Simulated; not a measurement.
Molecular dynamics, with input and output: C₄H₁₂N₂S₂W (part 2 of 2)

Continued. System: C₄H₁₂N₂S₂W (WS2(NMe2)2). Method: RKS PBE/def2-SVP. The geometry comes from this level: PBE-D4/def2-SVP.

Geometry of the input (Å):
```
W  1.0965  0.0059  0.7698
S  1.0274  0.0434  2.9358
S  3.1177  -0.0169  -0.0096
N  0.1751  1.5874  0.0760
C  0.5751  2.3948  -1.0686
C  -1.0929  2.0103  0.6593
H  -0.1766  2.3284  -1.8904
H  1.5538  2.0613  -1.4580
H  0.6578  3.4681  -0.7771
H  -1.3557  1.3844  1.5340
H  -1.0317  3.0688  1.0050
H  -1.9210  1.9398  -0.0845
N  0.1470  -1.5876  0.1444
C  0.3046  -2.0533  -1.2288
C  -0.8324  -2.3581  0.8992
H  0.6279  -3.1205  -1.2451
H  1.0703  -1.4590  -1.7634
H  -0.6554  -1.9781  -1.7917
H  -0.8913  -1.9992  1.9425
H  -1.8458  -2.2828  0.4388
H  -0.5505  -3.4371  0.9123
```

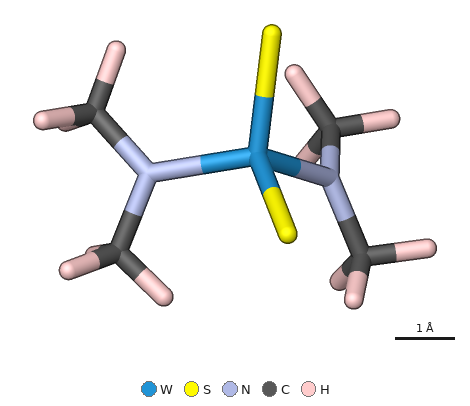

*The geometry at step 10 of the log (stick view, seen at a tilt).*

## Trajectory as extended XYZ, continued
```
21
Properties=species:S:1:pos:R:3:forces:R:3 step=5 time_fs=5.0 energy=-30794.42746 temperature=323.1
W     1.0937    0.0090    0.7649    0.0777  -0.8192   0.9365
S     1.0253    0.0476    2.9441    0.0353  -0.0143  -0.2286
S     3.0994   -0.0109   -0.0171    0.4250   0.0386  -0.1679
N     0.1935    1.5862    0.1114    0.0251   0.1665  -0.7343
C     0.6033    2.3692   -1.0627   -0.2640   0.9954   0.9786
C    -1.0766    2.0053    0.6576   -1.1648  -0.2685   0.0799
H    -0.1574    2.4394   -1.8670   -0.1867  -0.4163  -0.0745
H     1.5847    2.0920   -1.4733    0.0601  -0.2290   0.0664
H     0.6611    3.3982   -0.6422    0.3227   0.3126  -0.4436
H    -1.4354    1.3304    1.4730    0.2262   0.0310  -0.2905
H    -1.1590    3.0302    1.0969    0.6448   0.0843  -0.1737
H    -1.8362    1.9732   -0.1623   -0.1101  -0.0189   0.1625
N     0.2071   -1.6359    0.1533   -0.5887   0.7450   0.7964
C     0.3093   -2.0648   -1.2402   -0.4180  -0.6740   1.1330
C    -0.8460   -2.3419    0.9053    0.0748  -0.1608  -0.6623
H     0.5188   -3.2088   -1.1932    0.3251   1.3878  -0.7239
H     1.0202   -1.3427   -1.7156    0.0042  -1.0233  -0.3886
H    -0.7141   -1.9477   -1.6597    0.0920  -0.0290  -0.5292
H    -0.9880   -1.9731    1.9411    0.2277   0.0533  -0.1755
H    -1.8418   -2.2944    0.3662    0.4616   0.0217   0.2329
H    -0.5280   -3.4081    0.9301   -0.2699  -0.1828   0.2063
21
Properties=species:S:1:pos:R:3:forces:R:3 step=6 time_fs=6.0 energy=-30794.32152 temperature=282.1
W     1.0931    0.0095    0.7640    0.1159  -0.9889   1.0805
S     1.0250    0.0484    2.9457    0.0352  -0.0134  -0.2844
S     3.0960   -0.0097   -0.0187    0.4991   0.0468  -0.1840
N     0.1973    1.5862    0.1173   -0.0189   0.2546  -0.8610
C     0.6075    2.3635   -1.0595    0.1059   1.9163   0.8631
C    -1.0758    2.0024    0.6576   -1.0897   0.3593  -0.0826
H    -0.1665    2.4516   -1.8732    0.1737  -0.4544   0.3064
H     1.6108    2.0871   -1.4824   -0.6264  -0.0504   0.3588
H     0.6715    3.4273   -0.6118    0.2577  -0.7044  -0.9227
H    -1.4440    1.3254    1.4472    0.1051  -0.2351   0.0453
H    -1.1698    3.0360    1.1159    0.7066  -0.3221  -0.3632
H    -1.8213    1.9788   -0.1739   -0.1491   0.0135   0.1546
N     0.2182   -1.6445    0.1564   -0.6596   0.8392   0.8482
C     0.3081   -2.0722   -1.2380   -0.3473   1.1243   0.4377
C    -0.8495   -2.3383    0.9051    0.6797  -0.5364  -0.5747
H     0.5001   -3.1768   -1.2003    0.5709   0.3405  -0.7117
H     1.0408   -1.3166   -1.7355   -0.7501  -1.7690   0.1267
H    -0.7340   -1.9420   -1.6499    0.5167  -0.0504  -0.4023
H    -1.0022   -1.9676    1.9338    0.2388   0.1110  -0.0351
H    -1.8216   -2.2971    0.3616   -0.0019   0.0649  -0.0262
H    -0.5280   -3.4122    0.9382   -0.3625   0.0539   0.2265
21
Properties=species:S:1:pos:R:3:forces:R:3 step=7 time_fs=7.0 energy=-30794.12839 temperature=207.8
W     1.0926    0.0100    0.7632    0.1612  -1.1300   1.2122
S     1.0246    0.0493    2.9471    0.0353  -0.0126  -0.3352
S     3.0928   -0.0085   -0.0204    0.5648   0.0537  -0.1970
N     0.2010    1.5863    0.1227   -0.0793   0.3373  -0.9586
C     0.6117    2.3594   -1.0555    0.3344   2.4480   0.7132
C    -1.0759    1.9999    0.6575   -0.9390   0.8398  -0.2692
H    -0.1740    2.4595   -1.8766    0.4529  -0.4803   0.5905
H     1.6308    2.0817   -1.4881   -1.0869   0.0639   0.5536
H     0.6844    3.4497   -0.5902    0.1944  -1.3013  -1.2046
H    -1.4516    1.3181    1.4218   -0.0255  -0.4776   0.3612
H    -1.1739    3.0387    1.1314    0.7255  -0.5963  -0.4858
H    -1.8079    1.9847   -0.1841   -0.1918   0.0495   0.1341
N     0.2288   -1.6524    0.1600   -0.7228   0.8785   0.8384
C     0.3067   -2.0786   -1.2356   -0.5209   2.9037  -0.0316
C    -0.8525   -2.3351    0.9045    1.2760  -0.8347  -0.4136
H     0.4869   -3.1415   -1.2143    0.8319  -1.0647  -0.6644
H     1.0542   -1.3073   -1.7542   -1.1490  -2.1135   0.4402
H    -0.7491   -1.9368   -1.6439    0.8199  -0.0702  -0.2936
H    -1.0141   -1.9611    1.9262    0.2356   0.1641   0.0929
H    -1.8014   -2.2991    0.3566   -0.4974   0.1055  -0.3132
H    -0.5314   -3.4158    0.9484   -0.4192   0.2373   0.2306
21
Properties=species:S:1:pos:R:3:forces:R:3 step=8 time_fs=8.0 energy=-30794.01288 temperature=164.8
W     1.0920    0.0104    0.7624    0.2099  -1.2304   1.3326
S     1.0242    0.0501    2.9484    0.0365  -0.0124  -0.3792
S     3.0898   -0.0072   -0.0222    0.6197   0.0589  -0.2080
N     0.2047    1.5867    0.1274   -0.1531   0.3956  -1.0168
C     0.6162    2.3572   -1.0510    0.4116   2.6581   0.6148
C    -1.0767    1.9980    0.6573   -0.7758   1.0264  -0.3898
H    -0.1771    2.4628   -1.8743    0.5961  -0.4844   0.7226
H     1.6404    2.0769   -1.4885   -1.2582   0.1014   0.6219
H     0.6992    3.4596   -0.5801    0.1399  -1.5313  -1.3017
H    -1.4595    1.3063    1.3999   -0.1056  -0.5896   0.5361
H    -1.1711    3.0356    1.1422    0.6958  -0.6942  -0.5152
H    -1.7963    1.9909   -0.1929   -0.2334   0.0831   0.1073
N     0.2389   -1.6597    0.1642   -0.7829   0.8540   0.7665
C     0.3048   -2.0828   -1.2331   -0.7144   4.1214  -0.2538
C    -0.8544   -2.3326    0.9035    1.6571  -0.9804  -0.2506
H     0.4816   -3.1164   -1.2345    1.0084  -2.2443  -0.6101
H     1.0566   -1.3183   -1.7686   -1.2509  -2.1049   0.5771
H    -0.7563   -1.9322   -1.6408    0.9394  -0.0802  -0.2204
H    -1.0238   -1.9531    1.9194    0.2226   0.1986   0.1636
H    -1.7860   -2.3002    0.3487   -0.8385   0.1352  -0.5145
H    -0.5389   -3.4171    0.9608   -0.4243   0.3192   0.2176
21
Properties=species:S:1:pos:R:3:forces:R:3 step=9 time_fs=9.0 energy=-30794.11739 temperature=205.9
W     1.0915    0.0107    0.7618    0.2578  -1.2847   1.4416
S     1.0238    0.0509    2.9497    0.0395  -0.0127  -0.4158
S     3.0869   -0.0059   -0.0240    0.6635   0.0623  -0.2177
N     0.2083    1.5873    0.1314   -0.2361   0.4208  -1.0314
C     0.6210    2.3572   -1.0460    0.3430   2.5950   0.6055
C    -1.0781    1.9969    0.6567   -0.6559   0.8366  -0.3962
H    -0.1746    2.4614   -1.8651    0.5840  -0.4614   0.6854
H     1.6380    2.0731   -1.4830   -1.1304   0.0592   0.5571
H     0.7153    3.4549   -0.5825    0.1003  -1.4395  -1.2327
H    -1.4684    1.2888    1.3832   -0.0923  -0.4984   0.5038
H    -1.1616    3.0260    1.1481    0.6200  -0.6027  -0.4413
H    -1.7869    1.9980   -0.2008   -0.2667   0.1106   0.0840
N     0.2485   -1.6665    0.1690   -0.8413   0.7740   0.6380
C     0.3024   -2.0836   -1.2309   -0.7532   3.9395  -0.2391
C    -0.8550   -2.3309    0.9023    1.6544  -0.9400  -0.1748
H     0.4860   -3.1128   -1.2607    0.9584  -2.3629  -0.5304
H     1.0471   -1.3495   -1.7775   -1.0651  -1.7569   0.5329
H    -0.7545   -1.9284   -1.6397    0.8536  -0.0742  -0.1897
H    -1.0313   -1.9431    1.9142    0.2053   0.2049   0.1520
H    -1.7786   -2.3000    0.3359   -0.8644   0.1490  -0.5215
H    -0.5504   -3.4154    0.9754   -0.3745   0.2814   0.1901
21
Properties=species:S:1:pos:R:3:forces:R:3 step=10 time_fs=10.0 energy=-30794.37897 temperature=305.6
W     1.0910    0.0110    0.7611    0.3020  -1.2948   1.5369
S     1.0235    0.0517    2.9508    0.0443  -0.0134  -0.4454
S     3.0842   -0.0047   -0.0258    0.6968   0.0638  -0.2263
N     0.2118    1.5883    0.1347   -0.3248   0.4155  -1.0039
C     0.6261    2.3592   -1.0405    0.1274   2.2381   0.6748
C    -1.0801    1.9966    0.6558   -0.5892   0.2999  -0.3346
H    -0.1664    2.4556   -1.8493    0.4169  -0.4114   0.4835
H     1.6247    2.0698   -1.4721   -0.7140  -0.0665   0.3615
H     0.7323    3.4363   -0.5966    0.0858  -1.0039  -0.9925
H    -1.4781    1.2665    1.3712    0.0062  -0.2236   0.3031
H    -1.1462    3.0105    1.1498    0.5067  -0.3309  -0.2661
H    -1.7800    2.0062   -0.2078   -0.2842   0.1307   0.0742
N     0.2575   -1.6727    0.1742   -0.8954   0.6562   0.4571
C     0.2993   -2.0812   -1.2288   -0.6740   2.2337  -0.0029
C    -0.8543   -2.3300    0.9010    1.2688  -0.7257  -0.2153
H     0.4995   -3.1318   -1.2919    0.6499  -1.3341  -0.3546
H     1.0273   -1.3975   -1.7813   -0.5316  -1.0450   0.2547
H    -0.7445   -1.9254   -1.6405    0.5695  -0.0520  -0.2039
H    -1.0369   -1.9311    1.9105    0.1876   0.1820   0.0633
H    -1.7795   -2.2983    0.3180   -0.5695   0.1460  -0.3169
H    -0.5655   -3.4110    0.9917   -0.2793   0.1353   0.1532
21
Properties=species:S:1:pos:R:3:forces:R:3 step=11 time_fs=11.0 energy=-30794.54691 temperature=369.9
W     1.0905    0.0112    0.7606    0.3420  -1.2699   1.6148
S     1.0232    0.0525    2.9517    0.0502  -0.0139  -0.4695
S     3.0818   -0.0033   -0.0278    0.7213   0.0638  -0.2327
N     0.2150    1.5895    0.1373   -0.4160   0.3928  -0.9422
C     0.6314    2.3631   -1.0344   -0.2217   1.5171   0.7647
C    -1.0826    1.9964    0.6546   -0.5455  -0.4336  -0.2974
H    -0.1543    2.4458   -1.8289    0.1180  -0.3399   0.1453
H     1.6046    2.0659   -1.4577   -0.0680  -0.2707   0.0585
H     0.7502    3.4082   -0.6203    0.1137  -0.1628  -0.5676
H    -1.4879    1.2421    1.3622    0.1382   0.1340   0.0446
H    -1.1259    2.9919    1.1490    0.3714   0.0708  -0.0135
H    -1.7759    2.0156   -0.2141   -0.2804   0.1444   0.0838
N     0.2659   -1.6785    0.1797   -0.9397   0.5175   0.2258
C     0.2958   -2.0771   -1.2268   -0.6982  -0.1557   0.4910
C    -0.8525   -2.3296    0.8995    0.6749  -0.3970  -0.3182
H     0.5193   -3.1636   -1.3265    0.2172   0.0375  -0.0740
H     1.0025   -1.4555   -1.7827    0.3896  -0.0055  -0.3071
H    -0.7290   -1.9228   -1.6432    0.1299  -0.0200  -0.2575
H    -1.0407   -1.9175    1.9073    0.1706   0.1375  -0.0698
H    -1.7858   -2.2952    0.2972   -0.1082   0.1295   0.0080
H    -0.5833   -3.4053    1.0095   -0.1593  -0.0761   0.1127
21
Properties=species:S:1:pos:R:3:forces:R:3 step=12 time_fs=12.0 energy=-30794.46747 temperature=341.5
W     1.0900    0.0114    0.7602    0.3788  -1.2239   1.6715
S     1.0229    0.0533    2.9526    0.0563  -0.0137  -0.4898
S     3.0795   -0.0020   -0.0298    0.7393   0.0632  -0.2340
N     0.2179    1.5910    0.1393   -0.5062   0.3695  -0.8586
C     0.6364    2.3681   -1.0278   -0.6183   0.4267   0.7843
C    -1.0855    1.9959    0.6532   -0.4890  -1.1288  -0.3258
H    -0.1410    2.4328   -1.8070   -0.2477  -0.2568  -0.2592
H     1.5839    2.0594   -1.4428    0.6357  -0.5102  -0.2773
H     0.7692    3.3785   -0.6494    0.1988   1.0462  -0.0005
H    -1.4962    1.2189    1.3535    0.2471   0.4585  -0.1658
H    -1.1020    2.9740    1.1480    0.2325   0.4815   0.2534
H    -1.7745    2.0263   -0.2197   -0.2548   0.1534   0.1112
N     0.2736   -1.6839    0.1854   -0.9705   0.3716  -0.0426
C     0.2916   -2.0731   -1.2243   -0.8473  -2.2584   1.1323
C    -0.8502   -2.3295    0.8978    0.0874  -0.0518  -0.4042
H     0.5411   -3.1950   -1.3619   -0.1907   1.0729   0.2417
H     0.9813   -1.5136   -1.7870    1.4703   1.0764  -1.0083
H    -0.7124   -1.9204   -1.6484   -0.3661   0.0145  -0.3269
H    -1.0429   -1.9024    1.9035    0.1519   0.0841  -0.2015
H    -1.7932   -2.2909    0.2763    0.3329   0.1048   0.3294
H    -0.6026   -3.4003    1.0285   -0.0403  -0.2796   0.0708
21
Properties=species:S:1:pos:R:3:forces:R:3 step=13 time_fs=13.0 energy=-30794.27341 temperature=270.0
W     1.0896    0.0114    0.7598    0.4128  -1.1724   1.7049
S     1.0226    0.0541    2.9532    0.0616  -0.0124  -0.5079
S     3.0775   -0.0007   -0.0319    0.7536   0.0626  -0.2275
N     0.2205    1.5927    0.1407   -0.5925   0.3563  -0.7652
C     0.6409    2.3735   -1.0205   -0.8618  -0.7284   0.6806
C    -1.0887    1.9945    0.6515   -0.3916  -1.5264  -0.3740
H    -0.1301    2.4174   -1.7877   -0.5620  -0.1713  -0.6100
H     1.5692    2.0480   -1.4305    1.1037  -0.6822  -0.5139
H     0.7901    3.3588   -0.6786    0.3111   2.2229   0.5200
H    -1.5023    1.2002    1.3433    0.2973   0.6670  -0.2673
H    -1.0759    2.9606    1.1494    0.0995   0.7235   0.4369
H    -1.7755    2.0386   -0.2241   -0.2120   0.1586   0.1472
N     0.2807   -1.6890    0.1910   -0.9892   0.2307  -0.3159
C     0.2868   -2.0708   -1.2210   -0.6795  -3.3581   1.3897
C    -0.8479   -2.3295    0.8957   -0.3484   0.1995  -0.4193
H     0.5612   -3.2161   -1.3949   -0.5068   1.6107   0.5303
H     0.9743   -1.5614   -1.8010    2.0463   1.6541  -1.3385
H    -0.6992   -1.9179   -1.6567   -0.7595   0.0440  -0.3643
H    -1.0436   -1.8866    1.8978    0.1281   0.0351  -0.2901
H    -1.7973   -2.2856    0.2587    0.6345   0.0779   0.5600
H    -0.6223   -3.3980    1.0480    0.0548  -0.3917   0.0241
21
Properties=species:S:1:pos:R:3:forces:R:3 step=14 time_fs=14.0 energy=-30794.21615 temperature=247.2
W     1.0891    0.0115    0.7595    0.4439  -1.1283   1.7154
S     1.0223    0.0549    2.9538    0.0655  -0.0101  -0.5240
S     3.0757    0.0007   -0.0340    0.7658   0.0623  -0.2119
N     0.2227    1.5947    0.1415   -0.6744   0.3503  -0.6683
C     0.6448    2.3784   -1.0126   -0.7289  -1.2935   0.4854
C    -1.0923    1.9919    0.6495   -0.2257  -1.4517  -0.3717
H    -0.1245    2.4003   -1.7742   -0.6895  -0.0834  -0.7744
H     1.5651    2.0301   -1.4232    1.0912  -0.6671  -0.5347
H     0.8140    3.3603   -0.7028    0.3359   2.6048   0.7190
H    -1.5055    1.1878    1.3305    0.2740   0.7167  -0.2403
H    -1.0488    2.9542    1.1551   -0.0354   0.6639   0.4574
H    -1.7785    2.0524   -0.2272   -0.1599   0.1592   0.1792
N     0.2871   -1.6940    0.1964   -0.9979   0.1062  -0.5598
C     0.2814   -2.0713   -1.2165    0.1335  -3.2778   0.7675
C    -0.8458   -2.3294    0.8933   -0.5721   0.2809  -0.3403
H     0.5764   -3.2219   -1.4229   -0.7184   1.7348   0.7636
H     0.9868   -1.5934   -1.8278    1.6161   1.4779  -0.8682
H    -0.6933   -1.9149   -1.6685   -0.8853   0.0584  -0.3106
H    -1.0430   -1.8705    1.8892    0.0961   0.0004  -0.3089
H    -1.7955   -2.2796    0.2464    0.7492   0.0540   0.6591
H    -0.6415   -3.3995    1.0679    0.1163  -0.3579  -0.0334
21
Properties=species:S:1:pos:R:3:forces:R:3 step=15 time_fs=15.0 energy=-30794.31020 temperature=280.3
W     1.0887    0.0114    0.7594    0.4708  -1.0986   1.7054
S     1.0220    0.0557    2.9541    0.0676  -0.0071  -0.5380
S     3.0742    0.0021   -0.0362    0.7757   0.0617  -0.1883
N     0.2244    1.5969    0.1419   -0.7517   0.3407  -0.5704
C     0.6481    2.3821   -1.0044   -0.2153  -0.9383   0.1932
C    -1.0961    1.9881    0.6472    0.0272  -0.9203  -0.3093
H    -0.1256    2.3824   -1.7681   -0.5607   0.0166  -0.6854
H     1.5714    2.0058   -1.4209    0.6275  -0.4321  -0.3422
H     0.8411    3.3868   -0.7201    0.1707   1.8358   0.5434
H    -1.5060    1.1822    1.3154    0.1775   0.5974  -0.0906
H    -1.0221    2.9541    1.1651   -0.1857   0.3272   0.3162
H    -1.7831    2.0677   -0.2285   -0.1059   0.1533   0.1971
N     0.2929   -1.6990    0.2015   -0.9931   0.0091  -0.7609
C     0.2761   -2.0745   -1.2114    1.1444  -2.4888  -0.4537
C    -0.8442   -2.3290    0.8906   -0.5762   0.1880  -0.1640
H     0.5847   -3.2111   -1.4436   -0.8205   1.5328   0.9238
H     1.0148   -1.6112   -1.8630    0.5603   0.9378   0.1023
H    -0.6958   -1.9114   -1.6833   -0.6841   0.0498  -0.1369
H    -1.0416   -1.8543    1.8778    0.0559  -0.0150  -0.2514
H    -1.7864   -2.2730    0.2403    0.6661   0.0366   0.6137
H    -0.6596   -3.4043    1.0874    0.1497  -0.1865  -0.1039
```

## Results in brief

| quantity | value |
| --- | --- |
| outcome | finished |
| mean temperature over the second half | 273 K |
| trajectory | 15 steps, 15 fs |
| ensemble | nvt_nose_hoover |
| temperature in the input | 500 K |
| time step | 1 fs |
| potential energy (last step) | −30794.3103 eV |
| SCF solution under orbital rotations (last step) | stable |
| largest force (length of the vector) (last step) | 2.777 eV/Å |
| dipole moment (last step) | 5.60 D |
| wall time | 50 s (CPU time 60 s) |
| peak memory | 0.88 GiB |

## Notes

So short a trajectory is not equilibrated. The mean temperature stays far from the 500 K of the thermostat over the second half: the run isn't equilibrated.

Hardware used: one NVIDIA H100 GPU, with 2 threads of AMD EPYC 7R13. The host and GPU were shared, and the program was a development build.
